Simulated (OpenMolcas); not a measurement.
# [C2H2Cl2CuS2]2− ([Cu(edt)Cl2]2-), step by step

Wanted: a series of 9 runs (ROHF/ANO-RCC-MB, CASSCF(9,5)/ANO-RCC-VDZP, CASPT2[IPEA 0](9,5)/ANO-RCC-VDZP, SC-NEVPT2(9,5)/ANO-RCC-VDZP, MC-PDFT[ftrevPBE](9,5)/ANO-RCC-VDZP, CASPT2(9,5)/ANO-RCC-VDZP) of [C2H2Cl2CuS2]2− ([Cu(edt)Cl2]2-). 

The calculation is run with OpenMolcas 26.06.

## 1. The structure to begin with

[C2H2Cl2CuS2]2− has 9 atoms, charge -2, and is taken as a doublet. As SMILES, `[Cl][Cu-2]1([Cl])[S]C=C[S]1`. The shape comes from GFN2-xTB, which is rough for such elements, and wasn't checked as a minimum.

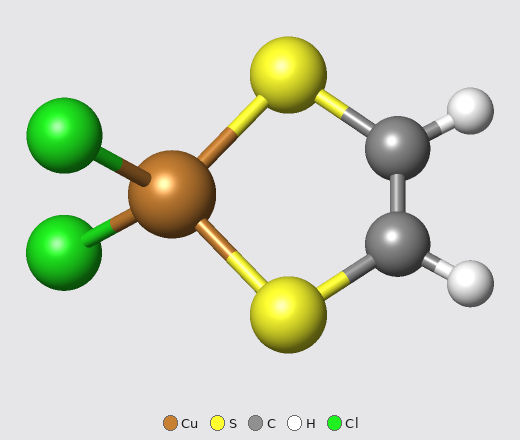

Viewed from a chosen angle; copper orange, sulfur yellow, carbon grey, hydrogen white, chlorine green.

## 2. The energy at ROHF/ANO-RCC-MB (DKH2) (run 1)

step1.inp reads:

```
* C2H2Cl2CuS2 Hartree-Fock
&gateway
coord
9
angstrom
Cu      -1.064770      -0.840900       0.664660
S        1.182130      -1.012810       0.671700
C        1.443350       0.367300      -0.336430
C        0.489710       1.169800      -0.850150
S       -1.216260       1.004760      -0.619440
H        2.484400       0.555880      -0.541890
H        0.757550       2.007860      -1.472410
Cl      -1.983230      -0.639640       2.673620
Cl      -2.092880      -2.612260      -0.189660
basis = ANO-RCC-MB
group = NoSym
&seward
&scf
uhf
charge = -2
spin = 2
prorbitals = 1 1
&rasscf
fileorb = $Project.UnaOrb
spin = 2
nactel = 1 0 0
inactive = 55
ras2 = 1
outorbitals = Canonical
orblisting = Nothing
```

Command:

```sh
export MOLCAS_MEM=1860
pymolcas step1.inp > step1.log
```

The log of the run, cut to the lines that bear on the results:

```text
--- Start Module: gateway ---
[...]
--- Stop Module: gateway /rc=_RC_ALL_IS_WELL_ ---
[...]
      Basis functions           66
[...]
--- Start Module: scf ---
[...]
       Convergence after  80 Iterations
[...]
::    Total SCF energy                              -3449.0113583061
[...]
      Total spin, S                                     0.5002526429
[...]
--- Stop Module: scf /rc=_RC_ALL_IS_WELL_ ---
[...]
--- Start Module: rasscf ---
[...]
      Number of active orbitals                  1
[...]
      Spin quantum number                      0.5
[...]
      Active orbitals                            1
[...]
      Number of CSFs                             1
[...]
      Number of root(s) required                 1
[...]
      Convergence after  7 iterations
[...]
      printout of CI-coefficients larger than  0.05 for root  1
      energy=   -3449.011229
      conf/sym  1     Coeff  Weight
             1  u   1.00000 1.00000
      Natural orbitals and occupation numbers for root  1
      sym 1:   1.000000
      ************************************************************************************************************************
      *                                                    Final results                                                     *
[...]
::    RASSCF root number  1 Total energy:  -3449.01122904
[...]
      Total electronic charge=  111.000000
      Total            charge=   -2.000000
[...]
      Dipole Moment (debye):
      Origin of the operator (angstrom)=   -0.8265   -0.6546    0.5120
                   X=  1.7390E+00               Y=  1.3997E+00               Z= -1.0230E+00           Total=  2.4556E+00
      Center of Charge (angstrom)
[...]
--- Stop Module: rasscf /rc=_RC_ALL_IS_WELL_ ---
[...]
```

It took 41 s on 1 thread of Arm Neoverse N1, shared host; peak memory 0.41 GiB.

## 3. The vertical excitations at CASSCF(9,5)/ANO-RCC-VDZP (DKH2, RICD fitting, 5 states averaged) (run 2)

step2.input reads:

```
>>> EXPORT MOLCAS_PRINT=2

&GATEWAY
 Coord
 9
 angstrom
 Cu      -1.064770      -0.840900       0.664660
 S        1.182130      -1.012810       0.671700
 C        1.443350       0.367300      -0.336430
 C        0.489710       1.169800      -0.850150
 S       -1.216260       1.004760      -0.619440
 H        2.484400       0.555880      -0.541890
 H        0.757550       2.007860      -1.472410
 Cl      -1.983230      -0.639640       2.673620
 Cl      -2.092880      -2.612260      -0.189660
 Basis = ANO-RCC-MB
 Group = NoSym

&SEWARD

&RASSCF
 FileOrb = $CurrDir/step1.RasOrb
 Alter = 4
 1 37 52
 1 38 53
 1 39 54
 1 40 55
 Spin = 2
 Nactel = 9 0 0
 Inactive = 51
 Ras2 = 5
 CIRoot = 5 5 1
 OrbListing = Nothing
>>> COPY $Project.RunFile RUNFIL1
>>> COPY $Project.RasOrb INPORB

&GATEWAY
 Coord
 9
 angstrom
 Cu      -1.064770      -0.840900       0.664660
 S        1.182130      -1.012810       0.671700
 C        1.443350       0.367300      -0.336430
 C        0.489710       1.169800      -0.850150
 S       -1.216260       1.004760      -0.619440
 H        2.484400       0.555880      -0.541890
 H        0.757550       2.007860      -1.472410
 Cl      -1.983230      -0.639640       2.673620
 Cl      -2.092880      -2.612260      -0.189660
 Basis = ANO-RCC-VDZP
 Group = NoSym
 RICD

&SEWARD
>>> COPY $Project.RunFile RUNFIL2

&EXPBAS

&RASSCF
 FileOrb = $Project.ExpOrb
 Spin = 2
 Nactel = 9 0 0
 Inactive = 51
 Ras2 = 5
 CIRoot = 5 5 1
 OrbListing = Nothing
 OrbAppear = Compact
```

Command:

```sh
export MOLCAS_MEM=1860
pymolcas step2.input > step2.log
```

The log of the run, cut to the lines that bear on the results:

```text
--- Start Module: gateway ---
[...]
      Basis functions           66
[...]
      Number of active orbitals                  5
[...]
      Spin quantum number                      0.5
[...]
      Active orbitals                            5
[...]
      Number of CSFs                             5
[...]
      Number of root(s) required                 5
[...]
      Convergence after 15 iterations
[...]
      printout of CI-coefficients larger than  0.05 for root  1
      energy=   -3449.010886
      conf/sym  11111     Coeff  Weight
             1  2222u  -0.71390 0.50966
             4  2u222  -0.70017 0.49024
[...]
      Natural orbitals and occupation numbers for root  1
      sym 1:   2.000000   2.000000   2.000000   2.000000   1.000000
      Natural orbitals and occupation numbers for root  2
      sym 1:   2.000000   1.000000   2.000000   2.000000   2.000000
      Natural orbitals and occupation numbers for root  3
      sym 1:   2.000000   2.000000   1.000000   2.000000   2.000000
[...]
::    RASSCF root number  1 Total energy:  -3449.01088562
::    RASSCF root number  2 Total energy:  -3449.01072471
[...]
      Basis functions          144
[...]
      Convergence after 15 iterations
[...]
      Natural orbitals and occupation numbers for root  2
      sym 1:   2.000000   1.000000   2.000000   2.000000   2.000000
      Natural orbitals and occupation numbers for root  3
      sym 1:   1.000000   2.000000   2.000000   2.000000   2.000000
      Natural orbitals and occupation numbers for root  4
      sym 1:   2.000000   2.000000   1.000000   2.000000   2.000000
      Natural orbitals and occupation numbers for root  5
      sym 1:   2.000000   2.000000   2.000000   1.000000   2.000000
      ************************************************************************************************************************
      *                                                    Final results                                                     *
[...]
::    RASSCF root number  2 Total energy:  -3449.31475100
::    RASSCF root number  3 Total energy:  -3449.30892601
::    RASSCF root number  4 Total energy:  -3449.30036009
::    RASSCF root number  5 Total energy:  -3449.29699872
[...]
      Dipole Moment (debye):
      Origin of the operator (angstrom)=   -0.8265   -0.6546    0.5120
                   X=  2.0748E+00               Y=  1.6648E+00               Z= -1.2381E+00           Total=  2.9342E+00
      Center of Charge (angstrom)
[...]
```

It took 94 s on 1 thread of Arm Neoverse N1, shared host; peak memory 0.41 GiB.

The roots found:

```csv
excited state,energy (eV)
1,0.002
2,0.161
3,0.394
4,0.485
```

Runs 3 to 6 aren't shown in full; the table further down has their settings and results.

(Continued in part 2 of 2.)
